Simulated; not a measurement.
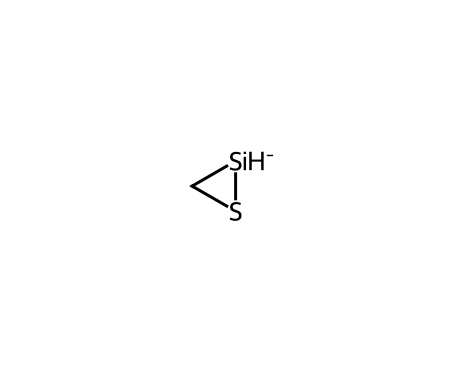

Simulated data, not a measurement (program: the program).

2D structure. State: charge −1, singlet.

**Write the SMILES.**

C1[SiH-]S1

**Give the formula, hydrogens included.**

CH3SSi, charge -1.

**An optimisation with PBE0-D4/def2-TZVPD gave a structure of which point group?**

C1.

Time and hardware: the PBE0-D4/def2-TZVPD relaxation behind this (6 atoms in its input) took 25 s of wall time on 2 threads of Intel Xeon Platinum 8259CL. The host was shared with other jobs. The program was a development build.
